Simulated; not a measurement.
## Electronic structure of Cl₂FGe₂H₃ in real space

```xyz
8

Ge    0.0131   -0.0196   -0.0615
F     0.5349   -0.2046    1.6048
Cl    1.8133    0.3836   -1.2046
Cl   -1.2408    1.7514   -0.0929
Ge   -1.1637   -2.0160   -0.8260
H    -2.4069   -2.2101    0.0713
H    -1.5683   -1.7663   -2.2965
H    -0.1869   -3.2080   -0.7072
```

Computed with an electronic-structure code, RKS PBE/def2-SVP.

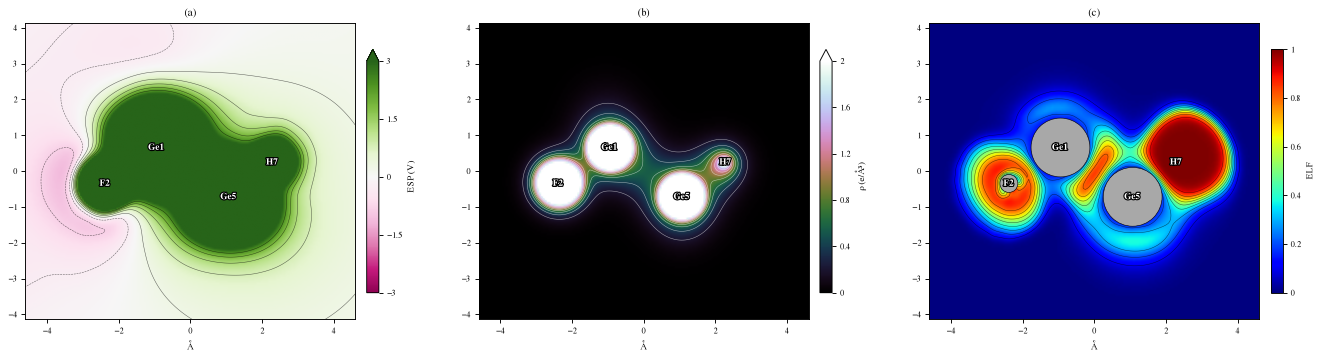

Figure 1. (a) electrostatic potential; (b) electron density; (c) electron localisation function on the plane of atoms F2, Ge1 and Ge5. Grey discs cover the atomic cores in the ELF map.

Interpret the plot.

Atoms in the plane: Ge, F and H.
Ge–F (1.76 Å): ρ is about 0.89 e/Å³ halfway; the ELF peaks at about 0.80 in the valence shell of F, 0.5 Å from its nucleus, and is about 0.25 at the midpoint.
Ge–Ge (2.44 Å): ρ is about 0.55 e/Å³ halfway; the ELF peaks at about 0.85 between the atoms; a shared electron pair.
Ge–H (1.55 Å): ρ at the midpoint is about 1 e/Å³; the ELF climbs to about 1 towards the hydrogen.
The ELF also peaks beside F2, away from the bonds: lone-pair regions.
In this plane, outside the dense part of the molecule, the potential is most negative (−1.1 V) near F2.

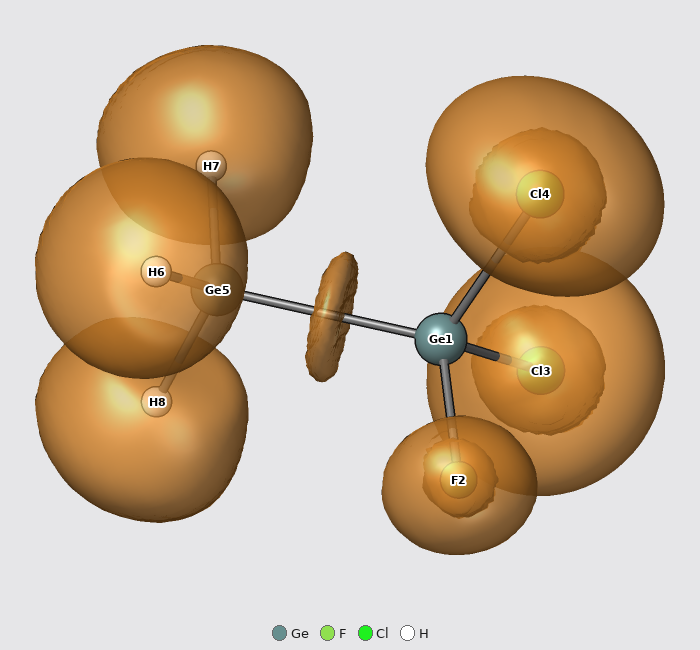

Figure 2. Isosurface of the electron localisation function at 0.75 (orange), seen at an oblique angle. Only the valence region is drawn (cores and ρ < 0.01 e/Å³ removed).

What do the ELF domains correspond to?

The surface consists of one region between bonded Ge–Ge atoms (shared pairs), three regions around hydrogen nuclei, two regions wrapped around Cl (the valence shell of each) and one region wrapped around F (its valence shell). Along the contacts the grid gives the following. Ge–Cl (2.17 Å): the ELF peaks at about 0.85 in the valence shell of Cl, 0.8 Å from its nucleus, and is about 0.65 at the midpoint.

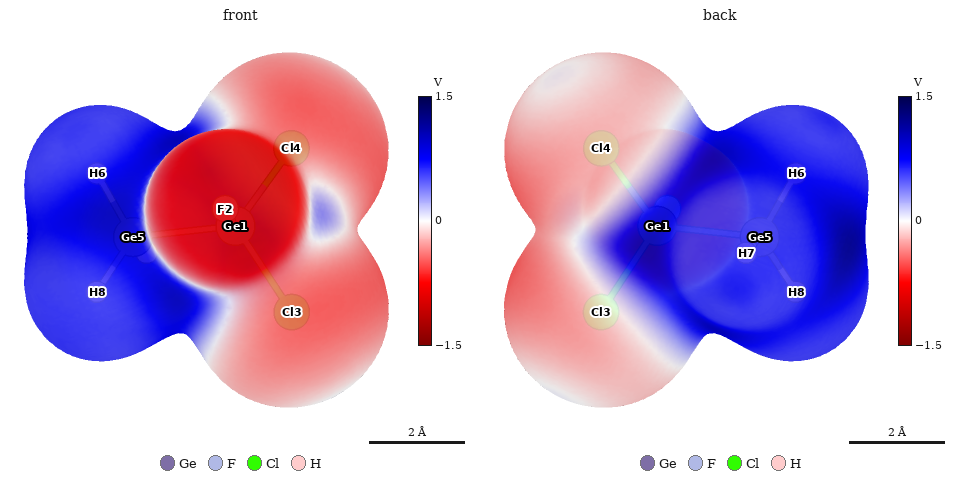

Figure 3. The electrostatic potential painted on the density surface at 0.001 e/bohr³, seen from the front and from behind; red is negative and blue positive.

Where is the surface potential most negative and most positive?

The most negative region (about −0.9 V, or −21 kcal/mol for a unit charge) lies over F2, the most positive (about +1.2 V, or +28 kcal/mol for a unit charge) over Ge5.

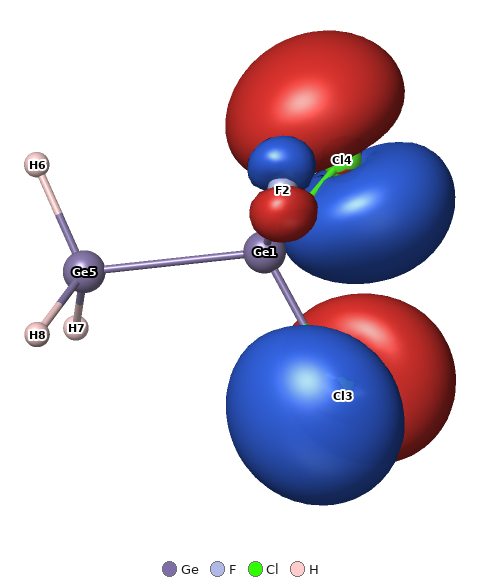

Figure 4. The HOMO−1 at ±0.08 Å⁻³ᐟ² (red and blue are the two phases), seen at a tilt.

Where does this orbital lie, and at what energy?

It lies mainly on Cl4 (about 45 %) and Cl3 (about 45 %); largely a combination of lone pairs on Cl4 and Cl3. Its energy is −7.66 eV.

Timing: the PBE/def2-SVP relaxation behind this (8 atoms in its input) took 23 s (wall time) on 4 threads of Intel Xeon Platinum 8259CL (Skylake/Cascade Lake), with a peak memory of 0.22 GiB. Command: `dft run input.yaml --threads 4 --pin off --max-ram 5120MiB --backend cpu --events-out ev --progress --plain --runs-dir out`. The host was shared, so the time is rough. The program was a development build.
